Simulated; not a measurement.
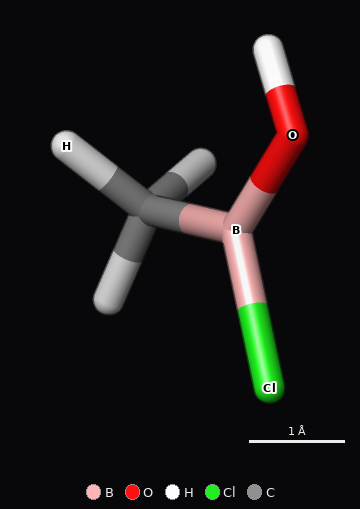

The starting structure (stick view, seen at a tilt).

# CH4BClO: molecular dynamics (part 1 of 5)

System: CH4BClO.
Method: RKS PBE-D4/STO-3G.

One setting was made poor on purpose. It belongs to a series of runs on one base structure; here: dynamics from the start.

Input
```yaml
crystal:
  periodic: [false, false, false]
  atoms:
    - { symbol: B, position_ang: [-0.018658, -0.03198, 0.01218] }
    - { symbol: O, position_ang: [0.083116, -0.125317, 1.373382] }
    - { symbol: H, position_ang: [-0.871456, -0.179471, 1.753629] }
    - { symbol: Cl, position_ang: [1.573796, 0.074429, -0.836547] }
    - { symbol: C, position_ang: [-1.378101, -0.010031, -0.807107] }
    - { symbol: H, position_ang: [-1.993936, -0.904873, -0.589447] }
    - { symbol: H, position_ang: [-1.991076, 0.873147, -0.538265] }
    - { symbol: H, position_ang: [-1.207486, 0.022698, -1.896426] }
basis:
  gaussian: { orbitals: STO-3G }
hamiltonian:
  xc: pbe
  dispersion: d4
md:
  timestep: 1.0
  n_steps: 166
  ensemble: nvt_nose_hoover
  temperature: 300.0
  initial_velocities: maxwell_boltzmann
  seed: 610072
  nose_hoover: { tau: 3.0, chain_length: 1 }
```

Hardware: 1 thread of Intel Xeon (Granite Rapids), 32 GiB of memory available, shared host.

Run as:
```bash
dft run input.yaml --threads 1 --pin off --max-ram 2048MiB --backend cpu --events-out ev --progress --plain --runs-dir out
```

The program's output
```
Engine: dft, x86_64-unknown-linux-gnu
Functional definition: PBE
  parameter kappa = 0.804
  parameter beta = 0.06672455060314922
  exchange = pbe_x(kappa = kappa, mu = beta*pi^2/3)
  correlation = pbe_c(beta = beta)
397 factors; integrals over basis functions are off by at most 1.7e-5 eV
mean field evaluation 1: about -16153.7655 eV, gradient 1.6e1 eV
mean field evaluation 2: about -16152.5711 eV, gradient 2.7e1 eV
mean field evaluation 4: about -16154.7450 eV, gradient 1.3e0 eV
mean field evaluation 8: about -16154.6720 eV, gradient 2.3e-2 eV
mean field -16154.67204021 eV, -593.6732474477 hartree, gradient 4.9e-6 eV, S^2 0.000000; 0 other end points of the search recorded, 0 dependent functions left out
the calculation of the forces begins
reference -16154.67206057 eV, -593.6732481960 hartree; 20, 20 occupied and 8, 8 virtual orbitals, 397 factors
md step     0: t =     0.00 fs  T =   300.0 K  F+E_penalty+E_count = -16154.80589768 eV  E_kin = 0.232668 eV  conserved = -16154.57322968 eV  (22 SCF iters)
these checks for a lower state are left out or cut short: starts, cluster_reference, orbital_swaps, neighbouring_geometries, increment
397 factors; integrals over basis functions are off by at most 1.6e-5 eV
mean field evaluation 16: about -16154.6889 eV, gradient 4.8e-3 eV
mean field -16154.61064365 eV, -593.6709911659 hartree, gradient 2.2e-5 eV, S^2 0.000000; 0 other end points of the search recorded, 0 dependent functions left out
the calculation of the forces begins
reference -16154.61066396 eV, -593.6709919122 hartree; 20, 20 occupied and 8, 8 virtual orbitals, 397 factors
md step     1: t =     1.00 fs  T =   228.6 K  F+E_penalty+E_count = -16154.74455604 eV  E_kin = 0.177288 eV  conserved = -16154.56845733 eV  (23 SCF iters, 3 dispersion substeps)
[... from here on the SCF iterations and repeated set-up lines of each step are left out, up to the last step ...]
md step     2: t =     2.00 fs  T =   125.3 K  F+E_penalty+E_count = -16154.64546268 eV  E_kin = 0.097207 eV  conserved = -16154.55708060 eV  (24 SCF iters, 3 dispersion substeps)
md step     3: t =     3.00 fs  T =   165.0 K  F+E_penalty+E_count = -16154.66002168 eV  E_kin = 0.127988 eV  conserved = -16154.56110380 eV  (23 SCF iters, 3 dispersion substeps)
md step     4: t =     4.00 fs  T =   320.4 K  F+E_penalty+E_count = -16154.74017848 eV  E_kin = 0.248494 eV  conserved = -16154.57107855 eV  (23 SCF iters, 3 dispersion substeps)
md step     5: t =     5.00 fs  T =   388.2 K  F+E_penalty+E_count = -16154.71625427 eV  E_kin = 0.301060 eV  conserved = -16154.56705492 eV  (24 SCF iters, 3 dispersion substeps)
md step     6: t =     6.00 fs  T =   299.5 K  F+E_penalty+E_count = -16154.57814927 eV  E_kin = 0.232276 eV  conserved = -16154.55545513 eV  (23 SCF iters, 3 dispersion substeps)
md step     7: t =     7.00 fs  T =   220.9 K  F+E_penalty+E_count = -16154.46701033 eV  E_kin = 0.171354 eV  conserved = -16154.54772798 eV  (24 SCF iters, 3 dispersion substeps)
md step     8: t =     8.00 fs  T =   328.7 K  F+E_penalty+E_count = -16154.50026986 eV  E_kin = 0.254937 eV  conserved = -16154.55059150 eV  (24 SCF iters, 3 dispersion substeps)
md step     9: t =     9.00 fs  T =   599.0 K  F+E_penalty+E_count = -16154.64674163 eV  E_kin = 0.464540 eV  conserved = -16154.56222459 eV  (25 SCF iters, 3 dispersion substeps)
md step    10: t =    10.00 fs  T =   677.9 K  F+E_penalty+E_count = -16154.71461043 eV  E_kin = 0.525733 eV  conserved = -16154.57235652 eV  (25 SCF iters, 3 dispersion substeps)
md step    11: t =    11.00 fs  T =   393.4 K  F+E_penalty+E_count = -16154.57915306 eV  E_kin = 0.305128 eV  conserved = -16154.56289282 eV  (25 SCF iters, 3 dispersion substeps)
md step    12: t =    12.00 fs  T =   173.2 K  F+E_penalty+E_count = -16154.45951231 eV  E_kin = 0.134290 eV  conserved = -16154.54731371 eV  (26 SCF iters, 3 dispersion substeps)
md step    13: t =    13.00 fs  T =   232.5 K  F+E_penalty+E_count = -16154.55762183 eV  E_kin = 0.180287 eV  conserved = -16154.56175899 eV  (25 SCF iters, 3 dispersion substeps)
md step    14: t =    14.00 fs  T =   321.2 K  F+E_penalty+E_count = -16154.68196777 eV  E_kin = 0.249145 eV  conserved = -16154.57513314 eV  (24 SCF iters, 3 dispersion substeps)
md step    15: t =    15.00 fs  T =   245.1 K  F+E_penalty+E_count = -16154.66193674 eV  E_kin = 0.190113 eV  conserved = -16154.57128334 eV  (24 SCF iters, 3 dispersion substeps)
md step    16: t =    16.00 fs  T =   113.7 K  F+E_penalty+E_count = -16154.57324053 eV  E_kin = 0.088178 eV  conserved = -16154.56310622 eV  (23 SCF iters, 3 dispersion substeps)
md step    17: t =    17.00 fs  T =    75.5 K  F+E_penalty+E_count = -16154.54295818 eV  E_kin = 0.058519 eV  conserved = -16154.56057886 eV  (24 SCF iters, 3 dispersion substeps)
md step    18: t =    18.00 fs  T =   172.0 K  F+E_penalty+E_count = -16154.60875114 eV  E_kin = 0.133414 eV  conserved = -16154.56539736 eV  (22 SCF iters, 3 dispersion substeps)
md step    19: t =    19.00 fs  T =   340.4 K  F+E_penalty+E_count = -16154.70177261 eV  E_kin = 0.263963 eV  conserved = -16154.57242187 eV  (24 SCF iters, 3 dispersion substeps)
md step    20: t =    20.00 fs  T =   411.2 K  F+E_penalty+E_count = -16154.69742959 eV  E_kin = 0.318896 eV  conserved = -16154.57304551 eV  (24 SCF iters, 3 dispersion substeps)
md step    21: t =    21.00 fs  T =   308.5 K  F+E_penalty+E_count = -16154.56339841 eV  E_kin = 0.239291 eV  conserved = -16154.55832216 eV  (25 SCF iters, 3 dispersion substeps)
md step    22: t =    22.00 fs  T =   272.7 K  F+E_penalty+E_count = -16154.49810323 eV  E_kin = 0.211468 eV  conserved = -16154.54913152 eV  (24 SCF iters, 3 dispersion substeps)
md step    23: t =    23.00 fs  T =   452.6 K  F+E_penalty+E_count = -16154.62063576 eV  E_kin = 0.351015 eV  conserved = -16154.56661987 eV  (25 SCF iters, 3 dispersion substeps)
md step    24: t =    24.00 fs  T =   549.5 K  F+E_penalty+E_count = -16154.69610363 eV  E_kin = 0.426205 eV  conserved = -16154.57316884 eV  (24 SCF iters, 3 dispersion substeps)
md step    25: t =    25.00 fs  T =   381.3 K  F+E_penalty+E_count = -16154.60521694 eV  E_kin = 0.295706 eV  conserved = -16154.56307849 eV  (24 SCF iters, 3 dispersion substeps)
md step    26: t =    26.00 fs  T =   206.9 K  F+E_penalty+E_count = -16154.50688784 eV  E_kin = 0.160456 eV  conserved = -16154.55465958 eV  (26 SCF iters, 3 dispersion substeps)
md step    27: t =    27.00 fs  T =   204.0 K  F+E_penalty+E_count = -16154.52983245 eV  E_kin = 0.158252 eV  conserved = -16154.55657172 eV  (26 SCF iters, 3 dispersion substeps)
md step    28: t =    28.00 fs  T =   317.4 K  F+E_penalty+E_count = -16154.64340654 eV  E_kin = 0.246184 eV  conserved = -16154.56497312 eV  (24 SCF iters, 3 dispersion substeps)
md step    29: t =    29.00 fs  T =   381.9 K  F+E_penalty+E_count = -16154.72677389 eV  E_kin = 0.296171 eV  conserved = -16154.57195904 eV  (24 SCF iters, 3 dispersion substeps)
md step    30: t =    30.00 fs  T =   296.1 K  F+E_penalty+E_count = -16154.69557122 eV  E_kin = 0.229658 eV  conserved = -16154.56998932 eV  (24 SCF iters, 3 dispersion substeps)
md step    31: t =    31.00 fs  T =   172.9 K  F+E_penalty+E_count = -16154.61477932 eV  E_kin = 0.134085 eV  conserved = -16154.55984969 eV  (25 SCF iters, 3 dispersion substeps)
md step    32: t =    32.00 fs  T =   184.2 K  F+E_penalty+E_count = -16154.63201580 eV  E_kin = 0.142886 eV  conserved = -16154.56111047 eV  (26 SCF iters, 3 dispersion substeps)
md step    33: t =    33.00 fs  T =   299.7 K  F+E_penalty+E_count = -16154.72786475 eV  E_kin = 0.232397 eV  conserved = -16154.57231141 eV  (24 SCF iters, 3 dispersion substeps)
md step    34: t =    34.00 fs  T =   331.6 K  F+E_penalty+E_count = -16154.74551262 eV  E_kin = 0.257146 eV  conserved = -16154.57293750 eV  (24 SCF iters, 3 dispersion substeps)
md step    35: t =    35.00 fs  T =   238.3 K  F+E_penalty+E_count = -16154.66036125 eV  E_kin = 0.184821 eV  conserved = -16154.56440454 eV  (25 SCF iters, 3 dispersion substeps)
md step    36: t =    36.00 fs  T =   165.5 K  F+E_penalty+E_count = -16154.58885688 eV  E_kin = 0.128376 eV  conserved = -16154.55875297 eV  (23 SCF iters, 3 dispersion substeps)
md step    37: t =    37.00 fs  T =   223.6 K  F+E_penalty+E_count = -16154.61372403 eV  E_kin = 0.173424 eV  conserved = -16154.56158264 eV  (24 SCF iters, 3 dispersion substeps)
md step    38: t =    38.00 fs  T =   382.9 K  F+E_penalty+E_count = -16154.69757924 eV  E_kin = 0.296938 eV  conserved = -16154.56846353 eV  (25 SCF iters, 3 dispersion substeps)
md step    39: t =    39.00 fs  T =   474.5 K  F+E_penalty+E_count = -16154.72407488 eV  E_kin = 0.368041 eV  conserved = -16154.57178632 eV  (26 SCF iters, 3 dispersion substeps)
md step    40: t =    40.00 fs  T =   376.0 K  F+E_penalty+E_count = -16154.62789131 eV  E_kin = 0.291583 eV  conserved = -16154.56394325 eV  (25 SCF iters, 3 dispersion substeps)
md step    41: t =    41.00 fs  T =   261.2 K  F+E_penalty+E_count = -16154.53228541 eV  E_kin = 0.202602 eV  conserved = -16154.55184694 eV  (26 SCF iters, 3 dispersion substeps)
md step    42: t =    42.00 fs  T =   332.4 K  F+E_penalty+E_count = -16154.59867776 eV  E_kin = 0.257816 eV  conserved = -16154.56043079 eV  (26 SCF iters, 3 dispersion substeps)
md step    43: t =    43.00 fs  T =   444.7 K  F+E_penalty+E_count = -16154.71161201 eV  E_kin = 0.344928 eV  conserved = -16154.57339396 eV  (25 SCF iters, 3 dispersion substeps)
md step    44: t =    44.00 fs  T =   369.2 K  F+E_penalty+E_count = -16154.69060542 eV  E_kin = 0.286313 eV  conserved = -16154.57013354 eV  (25 SCF iters, 3 dispersion substeps)
md step    45: t =    45.00 fs  T =   210.0 K  F+E_penalty+E_count = -16154.59630592 eV  E_kin = 0.162860 eV  conserved = -16154.56064474 eV  (26 SCF iters, 3 dispersion substeps)
md step    46: t =    46.00 fs  T =   165.1 K  F+E_penalty+E_count = -16154.57672956 eV  E_kin = 0.128041 eV  conserved = -16154.55884321 eV  (24 SCF iters, 3 dispersion substeps)
md step    47: t =    47.00 fs  T =   254.9 K  F+E_penalty+E_count = -16154.65734822 eV  E_kin = 0.197725 eV  conserved = -16154.56578822 eV  (25 SCF iters, 3 dispersion substeps)
md step    48: t =    48.00 fs  T =   352.0 K  F+E_penalty+E_count = -16154.73844295 eV  E_kin = 0.273010 eV  conserved = -16154.57264312 eV  (25 SCF iters, 3 dispersion substeps)
md step    49: t =    49.00 fs  T =   321.4 K  F+E_penalty+E_count = -16154.71937717 eV  E_kin = 0.249291 eV  conserved = -16154.57155368 eV  (26 SCF iters, 3 dispersion substeps)
md step    50: t =    50.00 fs  T =   207.4 K  F+E_penalty+E_count = -16154.62766610 eV  E_kin = 0.160884 eV  conserved = -16154.56176962 eV  (25 SCF iters, 3 dispersion substeps)
md step    51: t =    51.00 fs  T =   189.9 K  F+E_penalty+E_count = -16154.60659772 eV  E_kin = 0.147307 eV  conserved = -16154.55869183 eV  (25 SCF iters, 3 dispersion substeps)
md step    52: t =    52.00 fs  T =   316.9 K  F+E_penalty+E_count = -16154.69612157 eV  E_kin = 0.245773 eV  conserved = -16154.56937090 eV  (25 SCF iters, 3 dispersion substeps)
md step    53: t =    53.00 fs  T =   405.4 K  F+E_penalty+E_count = -16154.74484246 eV  E_kin = 0.314388 eV  conserved = -16154.57438338 eV  (25 SCF iters, 3 dispersion substeps)
md step    54: t =    54.00 fs  T =   316.1 K  F+E_penalty+E_count = -16154.65943310 eV  E_kin = 0.245184 eV  conserved = -16154.56651016 eV  (24 SCF iters, 3 dispersion substeps)
md step    55: t =    55.00 fs  T =   184.5 K  F+E_penalty+E_count = -16154.54459241 eV  E_kin = 0.143073 eV  conserved = -16154.55714295 eV  (23 SCF iters, 3 dispersion substeps)
md step    56: t =    56.00 fs  T =   188.4 K  F+E_penalty+E_count = -16154.53507807 eV  E_kin = 0.146082 eV  conserved = -16154.55797014 eV  (24 SCF iters, 3 dispersion substeps)
md step    57: t =    57.00 fs  T =   333.4 K  F+E_penalty+E_count = -16154.62321345 eV  E_kin = 0.258601 eV  conserved = -16154.56668475 eV  (26 SCF iters, 3 dispersion substeps)
md step    58: t =    58.00 fs  T =   446.6 K  F+E_penalty+E_count = -16154.67349532 eV  E_kin = 0.346358 eV  conserved = -16154.57176507 eV  (25 SCF iters, 3 dispersion substeps)
md step    59: t =    59.00 fs  T =   366.3 K  F+E_penalty+E_count = -16154.58758674 eV  E_kin = 0.284074 eV  conserved = -16154.56514986 eV  (25 SCF iters, 3 dispersion substeps)
md step    60: t =    60.00 fs  T =   223.7 K  F+E_penalty+E_count = -16154.46192838 eV  E_kin = 0.173486 eV  conserved = -16154.55170218 eV  (24 SCF iters, 3 dispersion substeps)
md step    61: t =    61.00 fs  T =   257.4 K  F+E_penalty+E_count = -16154.48209890 eV  E_kin = 0.199635 eV  conserved = -16154.55470148 eV  (25 SCF iters, 3 dispersion substeps)
md step    62: t =    62.00 fs  T =   423.6 K  F+E_penalty+E_count = -16154.60825113 eV  E_kin = 0.328548 eV  conserved = -16154.56921047 eV  (25 SCF iters, 3 dispersion substeps)
md step    63: t =    63.00 fs  T =   446.2 K  F+E_penalty+E_count = -16154.63099621 eV  E_kin = 0.346018 eV  conserved = -16154.57031963 eV  (24 SCF iters, 3 dispersion substeps)
md step    64: t =    64.00 fs  T =   291.7 K  F+E_penalty+E_count = -16154.52905805 eV  E_kin = 0.226241 eV  conserved = -16154.55916580 eV  (25 SCF iters, 3 dispersion substeps)
md step    65: t =    65.00 fs  T =   203.8 K  F+E_penalty+E_count = -16154.47456696 eV  E_kin = 0.158083 eV  conserved = -16154.55279985 eV  (24 SCF iters, 3 dispersion substeps)
md step    66: t =    66.00 fs  T =   292.2 K  F+E_penalty+E_count = -16154.55871434 eV  E_kin = 0.226627 eV  conserved = -16154.55949983 eV  (24 SCF iters, 3 dispersion substeps)
md step    67: t =    67.00 fs  T =   425.0 K  F+E_penalty+E_count = -16154.68549263 eV  E_kin = 0.329595 eV  conserved = -16154.56955238 eV  (24 SCF iters, 3 dispersion substeps)
md step    68: t =    68.00 fs  T =   404.4 K  F+E_penalty+E_count = -16154.71208883 eV  E_kin = 0.313611 eV  conserved = -16154.57124398 eV  (24 SCF iters, 3 dispersion substeps)
md step    69: t =    69.00 fs  T =   258.8 K  F+E_penalty+E_count = -16154.63987912 eV  E_kin = 0.200735 eV  conserved = -16154.56314162 eV  (24 SCF iters, 3 dispersion substeps)
md step    70: t =    70.00 fs  T =   186.9 K  F+E_penalty+E_count = -16154.60809769 eV  E_kin = 0.144985 eV  conserved = -16154.55814489 eV  (25 SCF iters, 3 dispersion substeps)
md step    71: t =    71.00 fs  T =   253.7 K  F+E_penalty+E_count = -16154.68348702 eV  E_kin = 0.196734 eV  conserved = -16154.56581874 eV  (25 SCF iters, 3 dispersion substeps)
md step    72: t =    72.00 fs  T =   325.7 K  F+E_penalty+E_count = -16154.76085739 eV  E_kin = 0.252570 eV  conserved = -16154.57338159 eV  (25 SCF iters, 3 dispersion substeps)
md step    73: t =    73.00 fs  T =   277.0 K  F+E_penalty+E_count = -16154.73692958 eV  E_kin = 0.214845 eV  conserved = -16154.57080059 eV  (24 SCF iters, 3 dispersion substeps)
md step    74: t =    74.00 fs  T =   171.3 K  F+E_penalty+E_count = -16154.65596536 eV  E_kin = 0.132865 eV  conserved = -16154.56306123 eV  (22 SCF iters, 3 dispersion substeps)
md step    75: t =    75.00 fs  T =   148.6 K  F+E_penalty+E_count = -16154.63138703 eV  E_kin = 0.115217 eV  conserved = -16154.56089421 eV  (24 SCF iters, 3 dispersion substeps)
md step    76: t =    76.00 fs  T =   251.1 K  F+E_penalty+E_count = -16154.69492158 eV  E_kin = 0.194774 eV  conserved = -16154.56727727 eV  (26 SCF iters, 3 dispersion substeps)
md step    77: t =    77.00 fs  T =   373.9 K  F+E_penalty+E_count = -16154.75321501 eV  E_kin = 0.289957 eV  conserved = -16154.57305728 eV  (24 SCF iters, 3 dispersion substeps)
md step    78: t =    78.00 fs  T =   363.7 K  F+E_penalty+E_count = -16154.70195175 eV  E_kin = 0.282053 eV  conserved = -16154.56873717 eV  (24 SCF iters, 3 dispersion substeps)
md step    79: t =    79.00 fs  T =   261.2 K  F+E_penalty+E_count = -16154.58733806 eV  E_kin = 0.202589 eV  conserved = -16154.55704454 eV  (24 SCF iters, 3 dispersion substeps)
md step    80: t =    80.00 fs  T =   269.9 K  F+E_penalty+E_count = -16154.56960238 eV  E_kin = 0.209357 eV  conserved = -16154.55594367 eV  (24 SCF iters, 3 dispersion substeps)
md step    81: t =    81.00 fs  T =   423.3 K  F+E_penalty+E_count = -16154.66736875 eV  E_kin = 0.328275 eV  conserved = -16154.56731452 eV  (24 SCF iters, 3 dispersion substeps)
md step    82: t =    82.00 fs  T =   494.2 K  F+E_penalty+E_count = -16154.71399848 eV  E_kin = 0.383312 eV  conserved = -16154.57212295 eV  (24 SCF iters, 3 dispersion substeps)
md step    83: t =    83.00 fs  T =   356.5 K  F+E_penalty+E_count = -16154.62757862 eV  E_kin = 0.276449 eV  conserved = -16154.56504654 eV  (25 SCF iters, 3 dispersion substeps)
md step    84: t =    84.00 fs  T =   204.3 K  F+E_penalty+E_count = -16154.52767414 eV  E_kin = 0.158444 eV  conserved = -16154.55560703 eV  (25 SCF iters, 3 dispersion substeps)
md step    85: t =    85.00 fs  T =   218.8 K  F+E_penalty+E_count = -16154.55269096 eV  E_kin = 0.169711 eV  conserved = -16154.55795222 eV  (25 SCF iters, 3 dispersion substeps)
md step    86: t =    86.00 fs  T =   344.8 K  F+E_penalty+E_count = -16154.66608719 eV  E_kin = 0.267380 eV  conserved = -16154.56932578 eV  (25 SCF iters, 3 dispersion substeps)
md step    87: t =    87.00 fs  T =   374.7 K  F+E_penalty+E_count = -16154.70662186 eV  E_kin = 0.290593 eV  conserved = -16154.57381087 eV  (24 SCF iters, 3 dispersion substeps)
md step    88: t =    88.00 fs  T =   247.7 K  F+E_penalty+E_count = -16154.62016458 eV  E_kin = 0.192100 eV  conserved = -16154.56524315 eV  (25 SCF iters, 3 dispersion substeps)
md step    89: t =    89.00 fs  T =   148.6 K  F+E_penalty+E_count = -16154.54321471 eV  E_kin = 0.115228 eV  conserved = -16154.55695591 eV  (26 SCF iters, 3 dispersion substeps)
md step    90: t =    90.00 fs  T =   210.8 K  F+E_penalty+E_count = -16154.59039521 eV  E_kin = 0.163485 eV  conserved = -16154.56311827 eV  (26 SCF iters, 3 dispersion substeps)
md step    91: t =    91.00 fs  T =   344.0 K  F+E_penalty+E_count = -16154.67885021 eV  E_kin = 0.266787 eV  conserved = -16154.57175990 eV  (25 SCF iters, 3 dispersion substeps)
md step    92: t =    92.00 fs  T =   362.5 K  F+E_penalty+E_count = -16154.66803843 eV  E_kin = 0.281156 eV  conserved = -16154.57053895 eV  (23 SCF iters, 3 dispersion substeps)
md step    93: t =    93.00 fs  T =   245.7 K  F+E_penalty+E_count = -16154.55526901 eV  E_kin = 0.190589 eV  conserved = -16154.56095545 eV  (26 SCF iters, 3 dispersion substeps)
md step    94: t =    94.00 fs  T =   170.4 K  F+E_penalty+E_count = -16154.47556366 eV  E_kin = 0.132164 eV  conserved = -16154.55351573 eV  (26 SCF iters, 3 dispersion substeps)
md step    95: t =    95.00 fs  T =   277.2 K  F+E_penalty+E_count = -16154.53467199 eV  E_kin = 0.214989 eV  conserved = -16154.55926440 eV  (25 SCF iters, 3 dispersion substeps)
md step    96: t =    96.00 fs  T =   482.1 K  F+E_penalty+E_count = -16154.65373803 eV  E_kin = 0.373926 eV  conserved = -16154.57046568 eV  (23 SCF iters, 3 dispersion substeps)
md step    97: t =    97.00 fs  T =   507.3 K  F+E_penalty+E_count = -16154.65021639 eV  E_kin = 0.393477 eV  conserved = -16154.57017693 eV  (24 SCF iters, 3 dispersion substeps)
md step    98: t =    98.00 fs  T =   330.8 K  F+E_penalty+E_count = -16154.52257124 eV  E_kin = 0.256559 eV  conserved = -16154.55583225 eV  (23 SCF iters, 3 dispersion substeps)
```

The PBE-D4/STO-3G dynamics run behind this (8 atoms in its input) needed 98 s (wall time) on one thread of Intel Xeon 6975P-C (Granite Rapids). The machine was shared with other jobs. The program was a development build.
